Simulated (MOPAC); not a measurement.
C₂H₆GeO: polarizability calculation

System: C₂H₆GeO, SMILES C1[CH2][GeH2][O]1.
Method: PM6, closed shell (MOPAC 23.2.5).

The geometry comes from this level: GFN2-xTB.

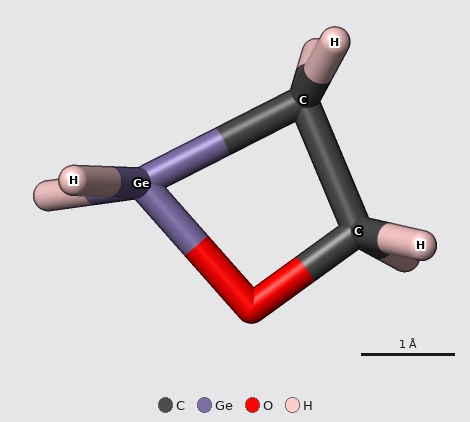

Fig. 1: The input geometry (stick view, seen on its broad side). Sticks mark near contacts.

The input (calc.mop)
```
pm6 static 1scf aux(precision=6) t=10m threads=1
polarizability of C2H6GeO
C1[CH2][GeH2][O]1
C     -1.009450     0.432710    -0.331140
C     -0.237500    -0.890230    -0.254060
Ge     1.231920     0.191260     0.532180
O     -0.084680     1.386100     0.204820
H     -1.271700     0.719030    -1.351820
H     -1.919520     0.434310     0.272610
H     -0.042110    -1.334680    -1.226860
H     -0.701590    -1.626640     0.397390
H      1.555760     0.145150     2.012150
H      2.478860     0.542990    -0.255270
```

Launch command:
```bash
mopac calc.mop
```

Output
```
MOPAC v23.2.5
PM6 CALCULATION RESULTS

 *  PM6        - The PM6 Hamiltonian to be used
 *  STATIC     - CALCULATE STATIC FIELD POLARIZABILITIES
 *  1SCF       - DO 1 SCF AND THEN STOP
 *  THREADS=1  - MULTI-THREADING NOT USED
 *  AUX        - OUTPUT AUXILIARY INFORMATION
pm6 static 1scf aux(precision=6) t=10m threads=1
 polarizability of C2H6GeO
 C1[CH2][GeH2][O]1
   ATOM   CHEMICAL          X               Y               Z
  NUMBER   SYMBOL      (ANGSTROMS)     (ANGSTROMS)     (ANGSTROMS)

     1       C         -1.00945000  *   0.43271000  *  -0.33114000  *
     2       C         -0.23750000  *  -0.89023000  *  -0.25406000  *
     3      Ge          1.23192000  *   0.19126000  *   0.53218000  *
     4       O         -0.08468000  *   1.38610000  *   0.20482000  *
     5       H         -1.27170000  *   0.71903000  *  -1.35182000  *
     6       H         -1.91952000  *   0.43431000  *   0.27261000  *
     7       H         -0.04211000  *  -1.33468000  *  -1.22686000  *
     8       H         -0.70159000  *  -1.62664000  *   0.39739000  *
     9       H          1.55576000  *   0.14515000  *   2.01215000  *
    10       H          2.47886000  *   0.54299000  *  -0.25527000  *

          CARTESIAN COORDINATES

    NO.       ATOM           X           Y           Z

     1         C         -1.0094      0.4327     -0.3311
     2         C         -0.2375     -0.8902     -0.2541
     3        Ge          1.2319      0.1913      0.5322
     4         O         -0.0847      1.3861      0.2048
     5         H         -1.2717      0.7190     -1.3518
     6         H         -1.9195      0.4343      0.2726
     7         H         -0.0421     -1.3347     -1.2269
     8         H         -0.7016     -1.6266      0.3974
     9         H          1.5558      0.1452      2.0122
    10         H          2.4789      0.5430     -0.2553

           Empirical Formula: C2 H6 O Ge  =    10 atoms

      MOLECULAR POINT GROUP   :   Cs

      RHF CALCULATION, NO. OF DOUBLY OCCUPIED LEVELS = 12

 -------------------------------------------------------------------------------
 pm6 static 1scf aux(precision=6) t=10m threads=1
 polarizability of C2H6GeO
 C1[CH2][GeH2][O]1

     1SCF WAS SPECIFIED, SO BFGS WAS NOT USED
     SCF FIELD WAS ACHIEVED

                              PM6 CALCULATION

          FINAL HEAT OF FORMATION =        -19.48063 KCAL/MOL =     -81.50697 KJ/MOL

          COSMO AREA              =        113.67 SQUARE ANGSTROMS
          COSMO VOLUME            =        103.68 CUBIC ANGSTROMS

          IONIZATION POTENTIAL    =          9.528331 EV
          HOMO LUMO ENERGIES (EV) =         -9.528  0.304
          NO. OF FILLED LEVELS    =         12
          MOLECULAR WEIGHT        =        118.6588         POINT GROUP:  Cs

          MOLECULAR DIMENSIONS (Angstroms)

            Atom       Atom       Distance
            H     9    H     5     4.43172
            H    10    H     6     3.73059
            H     8    O     4     2.93289

          SCF CALCULATIONS        =          1

          WALL-CLOCK TIME         =      0.008 SECONDS
          COMPUTATION TIME        =      0.008 SECONDS

   ATOM   CHEMICAL          X               Y               Z
  NUMBER   SYMBOL      (ANGSTROMS)     (ANGSTROMS)     (ANGSTROMS)

     1       C         -1.00945000  *   0.43271000  *  -0.33114000  *
     2       C         -0.23750000  *  -0.89023000  *  -0.25406000  *
     3      Ge          1.23192000  *   0.19126000  *   0.53218000  *
     4       O         -0.08468000  *   1.38610000  *   0.20482000  *
     5       H         -1.27170000  *   0.71903000  *  -1.35182000  *
     6       H         -1.91952000  *   0.43431000  *   0.27261000  *
     7       H         -0.04211000  *  -1.33468000  *  -1.22686000  *
     8       H         -0.70159000  *  -1.62664000  *   0.39739000  *
     9       H          1.55576000  *   0.14515000  *   2.01215000  *
    10       H          2.47886000  *   0.54299000  *  -0.25527000  *

                             CARTESIAN COORDINATES

   1    C       -1.009450000     0.432710000    -0.331140000
   2    C       -0.237500000    -0.890230000    -0.254060000
   3   Ge        1.231920000     0.191260000     0.532180000
   4    O       -0.084680000     1.386100000     0.204820000
   5    H       -1.271700000     0.719030000    -1.351820000
   6    H       -1.919520000     0.434310000     0.272610000
   7    H       -0.042110000    -1.334680000    -1.226860000
   8    H       -0.701590000    -1.626640000     0.397390000
   9    H        1.555760000     0.145150000     2.012150000
  10    H        2.478860000     0.542990000    -0.255270000

           Empirical Formula: C2 H6 O Ge  =    10 atoms

      MOLECULAR POINT GROUP   :   Cs

                  EIGENVALUES
 -29.28669 -24.79992 -21.49040 -18.25489 -16.20391 -15.17338 -14.55699 -12.91545
 -12.06298 -11.10472 -10.43986  -9.52833   0.30423   1.69853   2.73240   2.82131
   3.98235   4.24267   5.50741   6.12230   6.16397   6.48976

              NET ATOMIC CHARGES AND DIPOLE CONTRIBUTIONS

  ATOM NO.   TYPE          CHARGE      No. of ELECS.   s-Pop       p-Pop
    1          C           0.083086        3.9169     1.07637     2.84054
    2          C          -0.540540        4.5405     1.12094     3.41959
    3         Ge           0.499795        3.5002     1.17940     2.32080
    4          O          -0.642902        6.6429     1.81969     4.82322
    5          H           0.112835        0.8872     0.88716
    6          H           0.112609        0.8874     0.88739
    7          H           0.161996        0.8380     0.83800
    8          H           0.161959        0.8380     0.83804
    9          H           0.025459        0.9745     0.97454
   10          H           0.025703        0.9743     0.97430
 DIPOLE           X         Y         Z       TOTAL
 POINT-CHG.     1.623    -2.932     0.156     3.355
 HYBRID        -0.232     0.183    -0.064     0.303
 SUM            1.391    -2.748     0.092     3.082

          ATOMIC ORBITAL ELECTRON POPULATIONS

     Atom    s        px        py        pz
    1  C   1.07637   0.93887   0.83610   1.06557
    2  C   1.12094   1.13903   1.10233   1.17823
    3 Ge   1.17940   0.79134   0.60338   0.92608
    4  O   1.81969   1.44731   1.52271   1.85320
    5  H   0.88716
    6  H   0.88739
    7  H   0.83800
    8  H   0.83804
    9  H   0.97454
   10  H   0.97430

    THE F-F METHOD IS PERFORMED USING BOTH AN ENERGY
    AND DIPOLE MOMENT EXPANSION.  THESE RESULTS ARE
    LISTED BELOW AS "H.o.F." AND "Dipole", RESPECTIVELY.

          MOLECULAR WEIGHT =  118.66

          ROTATIONAL CONSTANTS IN CM(-1)

          A =    0.33388610   B =    0.14976985   C =    0.11201244

           PRINCIPAL MOMENTS OF INERTIA IN UNITS OF 10**(-40)*GRAM-CM**2

          A =       83.8392   B =      186.9051   C =      249.9075

 ROTATION MATRIX FOR ORIENTATION OF MOLECULE:

         0.928560   -0.021381   -0.370565
        -0.041023    0.986312   -0.159705
         0.368907    0.163497    0.914973

          CARTESIAN COORDINATES

    NO.       ATOM         X         Y         Z

     1         C       -1.7478    0.1149    0.0024
     2         C       -0.9483   -1.1938   -0.0018
     3        Ge        0.6618   -0.0300    0.0003
     4         O       -0.7305    1.1231   -0.0022
     5         H       -2.3796    0.2360   -0.8800
     6         H       -2.3702    0.2346    0.8918
     7         H       -1.1075   -1.7954   -0.8934
     8         H       -1.1087   -1.8037    0.8838
     9         H        1.5104    0.1595    1.2418
    10         H        1.5148    0.1615   -1.2384

 ENERGY OF "REORIENTED" SYSTEM WITHOUT FIELD:      -19.48063 Kcal/mol

 APPLIED ELECTRIC FIELD MAGNITUDE:         0.10284 VOLTS PER ANGSTROM
    Step  1 of 36 done (+X)
    Step  2 of 36 done (-X)
    Step  3 of 36 done (+2X)
    Step  4 of 36 done (-2X)
    Step  5 of 36 done (+Y)
    Step  6 of 36 done (-Y)
    Step  7 of 36 done (+2Y)
    Step  8 of 36 done (-2Y)
    Step  9 of 36 done (+Y+X)

                     H.o.F.         Dipole

     X             -0.565856      -0.566232
     Y              1.072241       1.072208
     X             -0.003137      -0.003066

 MAGNITUDE:         1.212396       1.212543  (A.U.)
                    3.081603       3.081976  (DEBYE)

 Polarizability Tensor from Heat of Formation:

                     1          2          3
 ------------------------------------------
          1  56.789040
          2   3.507562  43.713138
          3   0.001385  -0.025644  41.954937

    ROOT NO.    1           2           3

            41.95421    42.83239    57.67051

         1  -0.00670    -0.24364    -0.96984
         2   0.02793     0.96944    -0.24373
         3   0.99959    -0.02872     0.00031

 Polarizability Tensor from Dipole Moment:

                     1          2          3
 ------------------------------------------
          1  56.638589
          2   3.503282  43.714771
          3   0.004460  -0.019611  41.929248

    ROOT NO.    1           2           3

            41.92880    42.82667    57.52714

         1  -0.00548    -0.24579    -0.96931
         2   0.02172     0.96906    -0.24585
         3   0.99975    -0.02240     0.00003

 Average Polarizability from:     H.o.F         Dipole
                               47.485705      47.427536  A.U.
                                7.036432       7.027812  ANG.**3
                            1.407248D-23   1.405525D-23  ESU

 *                    *
 * JOB ENDED NORMALLY *
 *                    *

 TOTAL JOB TIME:             0.08 SECONDS

 == MOPAC DONE ==
```

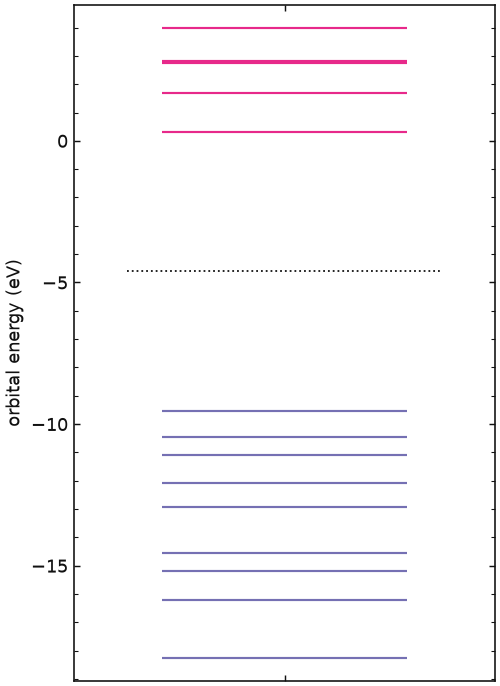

Fig. 2: Orbital energies near the frontier; the dotted line parts filled from empty levels, and levels within 0.02 eV of each other stand side by side. Highest filled −9.53 eV, lowest empty 0.30 eV, 9.83 eV apart.

Results in brief

```tsv
quantity	value
outcome	converged
heat of formation	−19.48 kcal/mol
basis functions	22
HOMO	−9.53 eV
LUMO	0.30 eV
dipole moment	3.08 D
hardware	1 thread of Intel Xeon (Sapphire Rapids), 16 GiB of memory available, shared host
peak memory	0.11 GiB
```

Remarks

MOPAC's energies along a path are heats of formation.
